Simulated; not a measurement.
Molecular dynamics of CH6ClNSi (part 1 of 4)

- system: CH6ClNSi
- method: RKS BLYP/cc-pVDZ

It belongs to a series of runs on one base structure; here: dynamics from the highest image of the converged band. Figures and captions count atoms from 1; the log counts them from 0 in places.

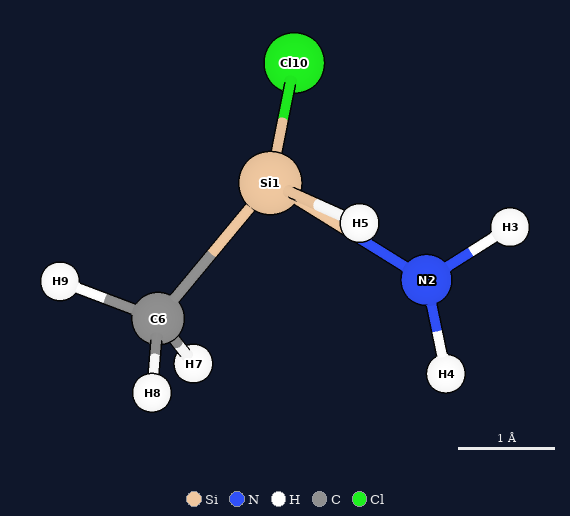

Figure 1. The input geometry (ball-and-stick view, seen at a tilt; atoms are numbered from 1 in the order of the input).

**Summary**

```tsv
quantity	value
outcome	finished
mean temperature over the second half	647 K
trajectory	200 steps, 100 fs
ensemble	nve
temperature in the input	300.0 K
time step	0.5 fs
potential energy (last step)	−23023.3313 eV
mean-field energy (last step)	−23023.3313 eV
largest force (length of the vector) (last step)	2.772 eV/Å
hardware	2 threads of AMD EPYC (Zen 5), 32 GiB of memory available, shared host
wall time	2 min (CPU time 3.9 min)
peak memory	0.16 GiB
```

**Notes**

So short a trajectory is not equilibrated.

**Input**
```yaml
crystal:
  periodic: [false, false, false]
  atoms:
    - { symbol: Si, position_ang: [0.352958, -0.082788, -0.375516] }
    - { symbol: "N", position_ang: [0.732587, -0.02298, 1.516015] }
    - { symbol: H, position_ang: [1.003371, -0.917871, 1.948478] }
    - { symbol: H, position_ang: [0.333335, 0.61612, 2.232261] }
    - { symbol: H, position_ang: [1.736646, 0.085523, 0.535704] }
    - { symbol: C, position_ang: [-0.615229, 1.560197, -0.558067] }
    - { symbol: H, position_ang: [-1.532328, 1.547275, 0.068815] }
    - { symbol: H, position_ang: [0.025707, 2.414118, -0.252271] }
    - { symbol: H, position_ang: [-0.918587, 1.720751, -1.612271] }
    - { symbol: Cl, position_ang: [-1.119659, -1.647144, -0.715248] }
basis:
  gaussian: { orbitals: cc-pVDZ }
hamiltonian:
  xc: blyp
md:
  timestep: 0.5
  n_steps: 200
  ensemble: nve
  temperature: 300.0
  initial_velocities: maxwell_boltzmann
  seed: 10238
```

Launch command:
```bash
dft run input.yaml --threads 2 --pin off --max-ram 3072MiB --backend cpu --events-out ev --progress --plain --runs-dir out
```

**What the program printed**
```
Engine: dft, x86_64-unknown-linux-gnu
Functional definition: BLYP
  parameter beta = 0.0042
  parameter a = 0.04918
  parameter b = 0.132
  parameter c = 0.2533
  parameter d = 0.349
  exchange = b88_x(beta = beta)
  correlation = lyp_c(a = a, b = b, c = c, d = d)
1228 factors; their error is unknown
mean field evaluation 1: about -23008.9053 eV, gradient 8.0e1 eV
mean field evaluation 2: about -22953.1653 eV, gradient 1.5e2 eV
mean field evaluation 4: about -23022.1535 eV, gradient 1.8e1 eV
mean field evaluation 8: about -23023.1763 eV, gradient 1.5e-1 eV
mean field evaluation 16: about -23023.1301 eV, gradient 1.3e-3 eV
mean field -23023.13008070 eV, -846.0844248275 hartree, gradient 3.3e-5 eV, S^2 0.000000; 0 other end points of the search recorded, 0 dependent functions left out
the calculation of the forces begins
reference -23023.13040870 eV, -846.0844368816 hartree; 25, 25 occupied and 69, 69 virtual orbitals, 1228 factors
md step     0: t =     0.00 fs  T =   300.0 K  F+E_penalty+E_count = -23023.13008070 eV  E_kin = 0.310224 eV  conserved = -23022.81985670 eV  (30 SCF iters)
these checks for a lower state are left out or cut short: starts, cluster_reference, orbital_swaps, neighbouring_geometries, increment
1228 factors; their error is unknown
mean field -23023.12413294 eV, -846.0842062515 hartree, gradient 1.2e-5 eV, S^2 0.000000; 0 other end points of the search recorded, 0 dependent functions left out
the calculation of the forces begins
reference -23023.12446087 eV, -846.0842183026 hartree; 25, 25 occupied and 69, 69 virtual orbitals, 1228 factors
md step     1: t =     0.50 fs  T =   294.3 K  F+E_penalty+E_count = -23023.12413294 eV  E_kin = 0.304370 eV  conserved = -23022.81976250 eV  (32 SCF iters)
[... from here on the SCF iterations and repeated set-up lines of each step are left out, up to the last step ...]
md step     2: t =     1.00 fs  T =   278.8 K  F+E_penalty+E_count = -23023.10778183 eV  E_kin = 0.288264 eV  conserved = -23022.81951799 eV  (32 SCF iters)
md step     3: t =     1.50 fs  T =   256.9 K  F+E_penalty+E_count = -23023.08486395 eV  E_kin = 0.265664 eV  conserved = -23022.81920001 eV  (31 SCF iters)
md step     4: t =     2.00 fs  T =   233.6 K  F+E_penalty+E_count = -23023.06040578 eV  E_kin = 0.241518 eV  conserved = -23022.81888781 eV  (31 SCF iters)
md step     5: t =     2.50 fs  T =   213.5 K  F+E_penalty+E_count = -23023.03936986 eV  E_kin = 0.220726 eV  conserved = -23022.81864389 eV  (32 SCF iters)
md step     6: t =     3.00 fs  T =   200.3 K  F+E_penalty+E_count = -23023.02565008 eV  E_kin = 0.207145 eV  conserved = -23022.81850470 eV  (32 SCF iters)
md step     7: t =     3.50 fs  T =   196.3 K  F+E_penalty+E_count = -23023.02148112 eV  E_kin = 0.203004 eV  conserved = -23022.81847756 eV  (31 SCF iters)
md step     8: t =     4.00 fs  T =   201.9 K  F+E_penalty+E_count = -23023.02732394 eV  E_kin = 0.208783 eV  conserved = -23022.81854074 eV  (32 SCF iters)
md step     9: t =     4.50 fs  T =   216.2 K  F+E_penalty+E_count = -23023.04222544 eV  E_kin = 0.223578 eV  conserved = -23022.81864710 eV  (32 SCF iters)
md step    10: t =     5.00 fs  T =   237.7 K  F+E_penalty+E_count = -23023.06458483 eV  E_kin = 0.245850 eV  conserved = -23022.81873491 eV  (32 SCF iters)
md step    11: t =     5.50 fs  T =   265.4 K  F+E_penalty+E_count = -23023.09314861 eV  E_kin = 0.274400 eV  conserved = -23022.81874833 eV  (31 SCF iters)
md step    12: t =     6.00 fs  T =   299.0 K  F+E_penalty+E_count = -23023.12790355 eV  E_kin = 0.309235 eV  conserved = -23022.81866894 eV  (31 SCF iters)
md step    13: t =     6.50 fs  T =   340.2 K  F+E_penalty+E_count = -23023.17039347 eV  E_kin = 0.351846 eV  conserved = -23022.81854785 eV  (31 SCF iters)
md step    14: t =     7.00 fs  T =   391.1 K  F+E_penalty+E_count = -23023.22299623 eV  E_kin = 0.404476 eV  conserved = -23022.81852046 eV  (31 SCF iters)
md step    15: t =     7.50 fs  T =   452.8 K  F+E_penalty+E_count = -23023.28698722 eV  E_kin = 0.468210 eV  conserved = -23022.81877771 eV  (31 SCF iters)
md step    16: t =     8.00 fs  T =   522.6 K  F+E_penalty+E_count = -23023.35987333 eV  E_kin = 0.540405 eV  conserved = -23022.81946833 eV  (31 SCF iters)
md step    17: t =     8.50 fs  T =   592.8 K  F+E_penalty+E_count = -23023.43350857 eV  E_kin = 0.613000 eV  conserved = -23022.82050881 eV  (31 SCF iters)
md step    18: t =     9.00 fs  T =   652.1 K  F+E_penalty+E_count = -23023.49566452 eV  E_kin = 0.674279 eV  conserved = -23022.82138529 eV  (30 SCF iters)
md step    19: t =     9.50 fs  T =   692.7 K  F+E_penalty+E_count = -23023.53753751 eV  E_kin = 0.716292 eV  conserved = -23022.82124592 eV  (29 SCF iters)
md step    20: t =    10.00 fs  T =   720.8 K  F+E_penalty+E_count = -23023.56507070 eV  E_kin = 0.745352 eV  conserved = -23022.81971900 eV  (29 SCF iters)
md step    21: t =    10.50 fs  T =   758.5 K  F+E_penalty+E_count = -23023.60236079 eV  E_kin = 0.784369 eV  conserved = -23022.81799195 eV  (29 SCF iters)
md step    22: t =    11.00 fs  T =   827.6 K  F+E_penalty+E_count = -23023.67396750 eV  E_kin = 0.855807 eV  conserved = -23022.81816036 eV  (28 SCF iters)
md step    23: t =    11.50 fs  T =   924.8 K  F+E_penalty+E_count = -23023.77688079 eV  E_kin = 0.956279 eV  conserved = -23022.82060155 eV  (28 SCF iters)
md step    24: t =    12.00 fs  T =  1018.2 K  F+E_penalty+E_count = -23023.87616567 eV  E_kin = 1.052854 eV  conserved = -23022.82331152 eV  (29 SCF iters)
md step    25: t =    12.50 fs  T =  1071.3 K  F+E_penalty+E_count = -23023.93220892 eV  E_kin = 1.107801 eV  conserved = -23022.82440760 eV  (29 SCF iters)
md step    26: t =    13.00 fs  T =  1067.4 K  F+E_penalty+E_count = -23023.92746969 eV  E_kin = 1.103726 eV  conserved = -23022.82374386 eV  (28 SCF iters)
md step    27: t =    13.50 fs  T =  1013.4 K  F+E_penalty+E_count = -23023.87008398 eV  E_kin = 1.047886 eV  conserved = -23022.82219756 eV  (30 SCF iters)
md step    28: t =    14.00 fs  T =   929.9 K  F+E_penalty+E_count = -23023.78219168 eV  E_kin = 0.961608 eV  conserved = -23022.82058368 eV  (31 SCF iters)
md step    29: t =    14.50 fs  T =   840.0 K  F+E_penalty+E_count = -23023.68794457 eV  E_kin = 0.868642 eV  conserved = -23022.81930210 eV  (31 SCF iters)
md step    30: t =    15.00 fs  T =   762.7 K  F+E_penalty+E_count = -23023.60708864 eV  E_kin = 0.788646 eV  conserved = -23022.81844245 eV  (31 SCF iters)
md step    31: t =    15.50 fs  T =   711.0 K  F+E_penalty+E_count = -23023.55315696 eV  E_kin = 0.735194 eV  conserved = -23022.81796293 eV  (31 SCF iters)
md step    32: t =    16.00 fs  T =   692.4 K  F+E_penalty+E_count = -23023.53379555 eV  E_kin = 0.715991 eV  conserved = -23022.81780407 eV  (31 SCF iters)
md step    33: t =    16.50 fs  T =   709.4 K  F+E_penalty+E_count = -23023.55151060 eV  E_kin = 0.733574 eV  conserved = -23022.81793622 eV  (31 SCF iters)
md step    34: t =    17.00 fs  T =   759.8 K  F+E_penalty+E_count = -23023.60409321 eV  E_kin = 0.785730 eV  conserved = -23022.81836366 eV  (31 SCF iters)
md step    35: t =    17.50 fs  T =   837.0 K  F+E_penalty+E_count = -23023.68461222 eV  E_kin = 0.865499 eV  conserved = -23022.81911287 eV  (31 SCF iters)
md step    36: t =    18.00 fs  T =   929.3 K  F+E_penalty+E_count = -23023.78115779 eV  E_kin = 0.960945 eV  conserved = -23022.82021230 eV  (31 SCF iters)
md step    37: t =    18.50 fs  T =  1020.3 K  F+E_penalty+E_count = -23023.87671297 eV  E_kin = 1.055077 eV  conserved = -23022.82163578 eV  (29 SCF iters)
md step    38: t =    19.00 fs  T =  1089.8 K  F+E_penalty+E_count = -23023.95007649 eV  E_kin = 1.126913 eV  conserved = -23022.82316316 eV  (30 SCF iters)
md step    39: t =    19.50 fs  T =  1117.7 K  F+E_penalty+E_count = -23023.97993326 eV  E_kin = 1.155773 eV  conserved = -23022.82416068 eV  (29 SCF iters)
md step    40: t =    20.00 fs  T =  1094.1 K  F+E_penalty+E_count = -23023.95491503 eV  E_kin = 1.131351 eV  conserved = -23022.82356430 eV  (30 SCF iters)
md step    41: t =    20.50 fs  T =  1032.7 K  F+E_penalty+E_count = -23023.88867555 eV  E_kin = 1.067941 eV  conserved = -23022.82073440 eV  (30 SCF iters)
md step    42: t =    21.00 fs  T =   976.2 K  F+E_penalty+E_count = -23023.82659684 eV  E_kin = 1.009493 eV  conserved = -23022.81710417 eV  (29 SCF iters)
md step    43: t =    21.50 fs  T =   973.6 K  F+E_penalty+E_count = -23023.82269378 eV  E_kin = 1.006748 eV  conserved = -23022.81594603 eV  (29 SCF iters)
md step    44: t =    22.00 fs  T =  1039.6 K  F+E_penalty+E_count = -23023.89361643 eV  E_kin = 1.075039 eV  conserved = -23022.81857782 eV  (30 SCF iters)
md step    45: t =    22.50 fs  T =  1139.5 K  F+E_penalty+E_count = -23024.00080515 eV  E_kin = 1.178368 eV  conserved = -23022.82243751 eV  (30 SCF iters)
md step    46: t =    23.00 fs  T =  1219.3 K  F+E_penalty+E_count = -23024.08538920 eV  E_kin = 1.260858 eV  conserved = -23022.82453108 eV  (30 SCF iters)
md step    47: t =    23.50 fs  T =  1244.9 K  F+E_penalty+E_count = -23024.11158106 eV  E_kin = 1.287291 eV  conserved = -23022.82429044 eV  (30 SCF iters)
md step    48: t =    24.00 fs  T =  1213.9 K  F+E_penalty+E_count = -23024.07803489 eV  E_kin = 1.255284 eV  conserved = -23022.82275047 eV  (29 SCF iters)
md step    49: t =    24.50 fs  T =  1144.8 K  F+E_penalty+E_count = -23024.00476633 eV  E_kin = 1.183803 eV  conserved = -23022.82096363 eV  (31 SCF iters)
md step    50: t =    25.00 fs  T =  1061.9 K  F+E_penalty+E_count = -23023.91756476 eV  E_kin = 1.098098 eV  conserved = -23022.81946693 eV  (31 SCF iters)
md step    51: t =    25.50 fs  T =   987.1 K  F+E_penalty+E_count = -23023.83910583 eV  E_kin = 1.020695 eV  conserved = -23022.81841104 eV  (31 SCF iters)
md step    52: t =    26.00 fs  T =   936.2 K  F+E_penalty+E_count = -23023.78585907 eV  E_kin = 0.968073 eV  conserved = -23022.81778646 eV  (31 SCF iters)
md step    53: t =    26.50 fs  T =   918.8 K  F+E_penalty+E_count = -23023.76770384 eV  E_kin = 0.950143 eV  conserved = -23022.81756056 eV  (31 SCF iters)
md step    54: t =    27.00 fs  T =   938.4 K  F+E_penalty+E_count = -23023.78816245 eV  E_kin = 0.970428 eV  conserved = -23022.81773411 eV  (31 SCF iters)
md step    55: t =    27.50 fs  T =   992.2 K  F+E_penalty+E_count = -23023.84432443 eV  E_kin = 1.025970 eV  conserved = -23022.81835460 eV  (30 SCF iters)
md step    56: t =    28.00 fs  T =  1070.3 K  F+E_penalty+E_count = -23023.92623382 eV  E_kin = 1.106732 eV  conserved = -23022.81950193 eV  (31 SCF iters)
md step    57: t =    28.50 fs  T =  1155.4 K  F+E_penalty+E_count = -23024.01601952 eV  E_kin = 1.194799 eV  conserved = -23022.82122078 eV  (30 SCF iters)
md step    58: t =    29.00 fs  T =  1222.9 K  F+E_penalty+E_count = -23024.08791690 eV  E_kin = 1.264577 eV  conserved = -23022.82334037 eV  (31 SCF iters)
md step    59: t =    29.50 fs  T =  1244.4 K  F+E_penalty+E_count = -23024.11198583 eV  E_kin = 1.286834 eV  conserved = -23022.82515146 eV  (31 SCF iters)
md step    60: t =    30.00 fs  T =  1199.9 K  F+E_penalty+E_count = -23024.06599183 eV  E_kin = 1.240795 eV  conserved = -23022.82519717 eV  (31 SCF iters)
md step    61: t =    30.50 fs  T =  1097.4 K  F+E_penalty+E_count = -23023.95690455 eV  E_kin = 1.134793 eV  conserved = -23022.82211197 eV  (31 SCF iters)
md step    62: t =    31.00 fs  T =   986.8 K  F+E_penalty+E_count = -23023.83751701 eV  E_kin = 1.020450 eV  conserved = -23022.81706746 eV  (31 SCF iters)
md step    63: t =    31.50 fs  T =   938.2 K  F+E_penalty+E_count = -23023.78475649 eV  E_kin = 0.970176 eV  conserved = -23022.81458084 eV  (31 SCF iters)
md step    64: t =    32.00 fs  T =   984.0 K  F+E_penalty+E_count = -23023.83495143 eV  E_kin = 1.017531 eV  conserved = -23022.81742028 eV  (31 SCF iters)
md step    65: t =    32.50 fs  T =  1086.9 K  F+E_penalty+E_count = -23023.94639651 eV  E_kin = 1.123911 eV  conserved = -23022.82248592 eV  (31 SCF iters)
md step    66: t =    33.00 fs  T =  1176.0 K  F+E_penalty+E_count = -23024.04146130 eV  E_kin = 1.216047 eV  conserved = -23022.82541440 eV  (31 SCF iters)
md step    67: t =    33.50 fs  T =  1203.3 K  F+E_penalty+E_count = -23024.06961155 eV  E_kin = 1.244333 eV  conserved = -23022.82527861 eV  (31 SCF iters)
md step    68: t =    34.00 fs  T =  1162.5 K  F+E_penalty+E_count = -23024.02563082 eV  E_kin = 1.202169 eV  conserved = -23022.82346229 eV  (31 SCF iters)
md step    69: t =    34.50 fs  T =  1074.5 K  F+E_penalty+E_count = -23023.93240387 eV  E_kin = 1.111078 eV  conserved = -23022.82132547 eV  (31 SCF iters)
md step    70: t =    35.00 fs  T =   968.1 K  F+E_penalty+E_count = -23023.82060869 eV  E_kin = 1.001085 eV  conserved = -23022.81952370 eV  (31 SCF iters)
md step    71: t =    35.50 fs  T =   869.7 K  F+E_penalty+E_count = -23023.71758724 eV  E_kin = 0.899337 eV  conserved = -23022.81824992 eV  (31 SCF iters)
md step    72: t =    36.00 fs  T =   798.6 K  F+E_penalty+E_count = -23023.64331611 eV  E_kin = 0.825799 eV  conserved = -23022.81751759 eV  (32 SCF iters)
md step    73: t =    36.50 fs  T =   766.1 K  F+E_penalty+E_count = -23023.60953271 eV  E_kin = 0.792239 eV  conserved = -23022.81729415 eV  (32 SCF iters)
md step    74: t =    37.00 fs  T =   775.9 K  F+E_penalty+E_count = -23023.61989970 eV  E_kin = 0.802347 eV  conserved = -23022.81755279 eV  (32 SCF iters)
md step    75: t =    37.50 fs  T =   823.9 K  F+E_penalty+E_count = -23023.67031473 eV  E_kin = 0.852011 eV  conserved = -23022.81830420 eV  (32 SCF iters)
md step    76: t =    38.00 fs  T =   898.7 K  F+E_penalty+E_count = -23023.74888174 eV  E_kin = 0.929284 eV  conserved = -23022.81959819 eV  (31 SCF iters)
md step    77: t =    38.50 fs  T =   980.8 K  F+E_penalty+E_count = -23023.83561532 eV  E_kin = 1.014184 eV  conserved = -23022.82143164 eV  (31 SCF iters)
md step    78: t =    39.00 fs  T =  1044.3 K  F+E_penalty+E_count = -23023.90338112 eV  E_kin = 1.079882 eV  conserved = -23022.82349907 eV  (31 SCF iters)
md step    79: t =    39.50 fs  T =  1062.7 K  F+E_penalty+E_count = -23023.92377936 eV  E_kin = 1.098940 eV  conserved = -23022.82483944 eV  (31 SCF iters)
md step    80: t =    40.00 fs  T =  1023.7 K  F+E_penalty+E_count = -23023.88244140 eV  E_kin = 1.058546 eV  conserved = -23022.82389524 eV  (31 SCF iters)
md step    81: t =    40.50 fs  T =   948.4 K  F+E_penalty+E_count = -23023.80074048 eV  E_kin = 0.980705 eV  conserved = -23022.82003531 eV  (31 SCF iters)
md step    82: t =    41.00 fs  T =   894.2 K  F+E_penalty+E_count = -23023.74060242 eV  E_kin = 0.924697 eV  conserved = -23022.81590542 eV  (31 SCF iters)
md step    83: t =    41.50 fs  T =   916.1 K  F+E_penalty+E_count = -23023.76326310 eV  E_kin = 0.947361 eV  conserved = -23022.81590171 eV  (31 SCF iters)
md step    84: t =    42.00 fs  T =  1013.7 K  F+E_penalty+E_count = -23023.86840774 eV  E_kin = 1.048211 eV  conserved = -23022.82019681 eV  (31 SCF iters)
md step    85: t =    42.50 fs  T =  1129.2 K  F+E_penalty+E_count = -23023.99203738 eV  E_kin = 1.167646 eV  conserved = -23022.82439162 eV  (31 SCF iters)
md step    86: t =    43.00 fs  T =  1200.8 K  F+E_penalty+E_count = -23024.06723340 eV  E_kin = 1.241696 eV  conserved = -23022.82553740 eV  (31 SCF iters)
md step    87: t =    43.50 fs  T =  1204.0 K  F+E_penalty+E_count = -23024.06925988 eV  E_kin = 1.245075 eV  conserved = -23022.82418490 eV  (31 SCF iters)
md step    88: t =    44.00 fs  T =  1150.7 K  F+E_penalty+E_count = -23024.01201917 eV  E_kin = 1.189965 eV  conserved = -23022.82205450 eV  (31 SCF iters)
md step    89: t =    44.50 fs  T =  1067.6 K  F+E_penalty+E_count = -23023.92424285 eV  E_kin = 1.103971 eV  conserved = -23022.82027168 eV  (31 SCF iters)
md step    90: t =    45.00 fs  T =   979.4 K  F+E_penalty+E_count = -23023.83190742 eV  E_kin = 1.012738 eV  conserved = -23022.81916967 eV  (31 SCF iters)
md step    91: t =    45.50 fs  T =   902.6 K  F+E_penalty+E_count = -23023.75197194 eV  E_kin = 0.933333 eV  conserved = -23022.81863899 eV  (31 SCF iters)
md step    92: t =    46.00 fs  T =   845.8 K  F+E_penalty+E_count = -23023.69311375 eV  E_kin = 0.874664 eV  conserved = -23022.81844978 eV  (31 SCF iters)
md step    93: t =    46.50 fs  T =   812.6 K  F+E_penalty+E_count = -23023.65871120 eV  E_kin = 0.840275 eV  conserved = -23022.81843654 eV  (31 SCF iters)
md step    94: t =    47.00 fs  T =   803.2 K  F+E_penalty+E_count = -23023.64915646 eV  E_kin = 0.830588 eV  conserved = -23022.81856859 eV  (31 SCF iters)
md step    95: t =    47.50 fs  T =   815.6 K  F+E_penalty+E_count = -23023.66232940 eV  E_kin = 0.843389 eV  conserved = -23022.81894018 eV  (31 SCF iters)
md step    96: t =    48.00 fs  T =   843.9 K  F+E_penalty+E_count = -23023.69233104 eV  E_kin = 0.872623 eV  conserved = -23022.81970821 eV  (31 SCF iters)
md step    97: t =    48.50 fs  T =   876.6 K  F+E_penalty+E_count = -23023.72746462 eV  E_kin = 0.906493 eV  conserved = -23022.82097197 eV  (31 SCF iters)
md step    98: t =    49.00 fs  T =   896.3 K  F+E_penalty+E_count = -23023.74939676 eV  E_kin = 0.926838 eV  conserved = -23022.82255863 eV  (31 SCF iters)
md step    99: t =    49.50 fs  T =   882.9 K  F+E_penalty+E_count = -23023.73673414 eV  E_kin = 0.912992 eV  conserved = -23022.82374237 eV  (30 SCF iters)
md step   100: t =    50.00 fs  T =   825.3 K  F+E_penalty+E_count = -23023.67669542 eV  E_kin = 0.853462 eV  conserved = -23022.82323364 eV  (31 SCF iters)
md step   101: t =    50.50 fs  T =   738.1 K  F+E_penalty+E_count = -23023.58347338 eV  E_kin = 0.763241 eV  conserved = -23022.82023270 eV  (31 SCF iters)
md step   102: t =    51.00 fs  T =   667.5 K  F+E_penalty+E_count = -23023.50664000 eV  E_kin = 0.690233 eV  conserved = -23022.81640711 eV  (32 SCF iters)
md step   103: t =    51.50 fs  T =   665.7 K  F+E_penalty+E_count = -23023.50385597 eV  E_kin = 0.688344 eV  conserved = -23022.81551160 eV  (31 SCF iters)
```
